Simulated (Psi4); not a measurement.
# OMP2/aug-cc-pVDZ (density fitting for correlation) run of C2H2O (oxirene)

Aim: the vertical ionisation energy of C2H2O (oxirene) at OMP2/aug-cc-pVDZ (density fitting for correlation), from 2 runs. 

The results are computed with Psi4 1.11.

3 further runs of the same task are left out: 3 set aside as unsound or not needed.

### Step 1. The system as given

C2H2O: 5 atoms, total charge 0, spin state singlet. SMILES: `C1=CO1`. The shape is that of a PBE0-D4/def2-TZVP optimisation.

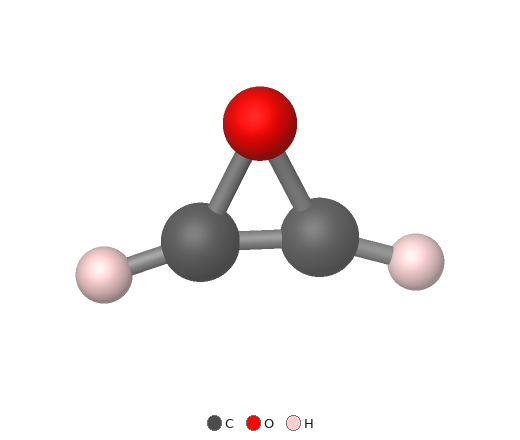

The structure, seen from a chosen angle (carbon dark grey, oxygen red, hydrogen pink).

### Step 2. A single-point energy at OMP2/aug-cc-pVDZ (density fitting for correlation)

The input, run.py:

```python
import psi4

psi4.set_memory('1600 MB')
psi4.set_num_threads(1)
psi4.core.set_output_file('run.log', False)

molecule = psi4.geometry("""
0 1
C     -0.550820    -0.179980    -0.281690
C      0.460490     0.413850     0.178260
O      0.401180    -1.038480     0.459010
H     -1.479160    -0.375050    -0.779730
H      1.168330     1.179640     0.424140
symmetry c1
""")

options = {'basis': 'aug-cc-pVDZ', 'puream': True, 'e_convergence': 1e-09, 'd_convergence': 1e-08, 'scf_type': 'pk', 'num_frozen_docc': 3}
psi4.set_options(options)

e_tot = psi4.energy("omp2")
print(f'total energy {e_tot:.8f} hartree = {e_tot * 27.211386:.5f} eV')
```

Command:

```sh
$ python run.py
```

run.log:

```text
[...]
  Running in c1 symmetry.
[...]
  Nuclear repulsion =   61.888748812203964
[...]
  Multiplicity = 1
[...]
  Nalpha       = 11
  Nbeta        = 11
[...]
    Number of basis functions: 87
[...]
   @RHF iter   1:  -151.55296773050679   -7.19699e-01   3.75272e-03 DIIS/ADIIS
[...]
   @RHF iter  12:  -151.60889331953047   -1.53477e-12   1.89549e-09 DIIS
[...]
    Orbital Energies [Eh]
    ---------------------
    Doubly Occupied:
       1A    -20.579804     2A    -11.318991     3A    -11.316427
       4A     -1.396233     5A     -0.968321     6A     -0.821670
       7A     -0.724062     8A     -0.589187     9A     -0.526429
      10A     -0.520412    11A     -0.339254
[...]
  @RHF Final Energy:  -151.60889331953047
   => Energetics <=
    Nuclear Repulsion Energy =             61.8887488122039642
    One-Electron Energy =                -328.7937029985517370
    Two-Electron Energy =                 115.2960608668173137
    Total Energy =                       -151.6088933195304662
[...]
 Multipole Moments:
 ------------------------------------------------------------------------------------
     Multipole            Electronic (a.u.)      Nuclear  (a.u.)        Total (a.u.)
 ------------------------------------------------------------------------------------
 L = 1.  Multiply by 2.5417464519 to convert [e a0] to [Debye]
 Dipole X            :          0.1761687           -0.5140665           -0.3378978
 Dipole Y            :         -0.4558567            1.3306579            0.8748012
 Dipole Z            :          0.2014844           -0.5880856           -0.3866012
 Magnitude           :                                                    1.0143533
[...]
	Warning: cc_lambda option is changed to TRUE
	For this residual convergence, default PCG convergence is:     1.00e-07
[...]
	DF-MP2 Total Energy (a.u.)         :  -152.07440980709649
[...]
	DF-MP2 Total Energy (a.u.)         :  -152.08184337736299
[...]
	DF-OMP2 Total Energy (a.u.)        :  -152.08184337738206
[...]
```

The script printed:

```text
total energy -152.08184338 hartree = -4138.35774 eV
```

Run time: 17 s. Hardware: 1 thread of Intel Xeon at 2.70GHz, shared host; peak memory 0.31 GiB.

### Step 3. The doublet cation at the same level

The input, calc.dat:

```
memory 1600 mb

molecule molecule1 {
  1 2
  C
  C 1 1.259736
  O 2 1.480406 1 64.82573
  H 1 1.071406 2 162.01655 3 179.97576
  H 2 1.071414 1 162.00639 4 -0.02944
  symmetry c1
}

set {
  basis           aug-cc-pVDZ
  reference       uhf
  puream          true
  e_convergence   1e-09
  d_convergence   1e-08
  scf_type        pk
  num_frozen_docc 3
  maxiter         100
}

result, w = energy('omp2', return_wfn=True)
print_variables()
```

Command:

```sh
$ psi4 -n 1 calc.dat calc.out
```

calc.out:

```text
[...]
  Running in c1 symmetry.
[...]
  Nuclear repulsion =   61.888750713831705
[...]
  Multiplicity = 2
[...]
  Nalpha       = 11
  Nbeta        = 10
[...]
    Number of basis functions: 87
[...]
   @UHF iter   1:  -151.27860523190057   -4.45337e-01   2.89051e-03 DIIS/ADIIS
[...]
   @UHF iter  17:  -151.33212659270737   -2.21689e-12   6.10178e-09 DIIS
[...]
   @S^2 Observed:                7.698932553E-01
[...]
    Orbital Energies [Eh]
    ---------------------
    Alpha Occupied:
       1A    -21.020531     2A    -11.649287     3A    -11.646637
       4A     -1.808030     5A     -1.332592     6A     -1.126820
       7A     -1.030054     8A     -1.027038     9A     -0.906492
      10A     -0.881018    11A     -0.712729
    Alpha Virtual:
      12A     -0.156903    13A     -0.112770    14A     -0.104576
      15A     -0.092127    16A     -0.062756    17A     -0.050185
      18A     -0.042953    19A     -0.009052    20A      0.001685
      21A      0.008259    22A      0.018023    23A      0.022560
      24A      0.041684    25A      0.057885    26A      0.078558
[...]
  @UHF Final Energy:  -151.33212659270737
   => Energetics <=
    Nuclear Repulsion Energy =             61.8887507138317048
    One-Electron Energy =                -321.3979616243938722
    Two-Electron Energy =                 108.1770843178547636
    Total Energy =                       -151.3321265927073966
  UHF NO Occupations:
  HONO-2 :    9  A 1.9977864
  HONO-1 :   10  A 1.9952281
[...]
 Multipole Moments:
 ------------------------------------------------------------------------------------
     Multipole            Electronic (a.u.)      Nuclear  (a.u.)        Total (a.u.)
 ------------------------------------------------------------------------------------
 L = 1.  Multiply by 2.5417464519 to convert [e a0] to [Debye]
 Dipole X            :          0.0000549           -0.0000981           -0.0000432
 Dipole Y            :         -0.4446212            1.5429712            1.0983499
 Dipole Z            :          0.0000423           -0.0001475           -0.0001052
 Magnitude           :                                                    1.0983499
[...]
	Warning: cc_lambda option is changed to TRUE
	For this residual convergence, default PCG convergence is:     1.00e-07
[...]
	DF-SCS-MP2 Total Energy (a.u.)     :  -151.74134860132162
	DF-SOS-MP2 Total Energy (a.u.)     :  -151.73599801534886
[...]
	DF-SCS-OMP2 Total Energy (a.u.)    :  -151.75552147838408
	DF-SOS-OMP2 Total Energy (a.u.)    :  -151.71524118308039
	DF-SCS(N)-OMP2 Total Energy (a.u.) :  -151.52903773807424
[...]
	DF-OMP2 Total Energy (a.u.)        :  -151.76960150175321
[...]
```

It took 35 s on 1 thread of Intel Xeon at 2.70GHz, shared host; peak memory 0.33 GiB.

### Step 4. Summary of results

Level: OMP2/aug-cc-pVDZ (density fitting for correlation), 3 core orbitals frozen.

| quantity | value |
| --- | --- |
| singlet C2H2O: total energy | -152.08184 Eh |
| singlet C2H2O: HOMO energy (Hartree–Fock orbitals) | -9.23 eV |
| singlet C2H2O: LUMO energy (Hartree–Fock orbitals) | 0.92 eV |
| singlet C2H2O: HOMO–LUMO gap (Hartree–Fock orbitals) | 10.15 eV |
| singlet C2H2O: correlation energy (3 core orbitals frozen) | -473.0 mEh |
| doublet cation: total energy | -151.76960 Eh |
| doublet cation: HOMO energy (Hartree–Fock orbitals) (highest over α and β) | -19.39 eV |
| doublet cation: LUMO energy (Hartree–Fock orbitals) (lowest over α and β) | -5.58 eV |
| doublet cation: correlation energy (3 core orbitals frozen) | -437.5 mEh |
| doublet cation: ⟨S²⟩ of the reference determinant | 0.770 |
| vertical ionisation energy (to the doublet cation) | 8.497 eV |

What this shows: Removing an electron at fixed nuclei costs 8.50 eV (196 kcal/mol).
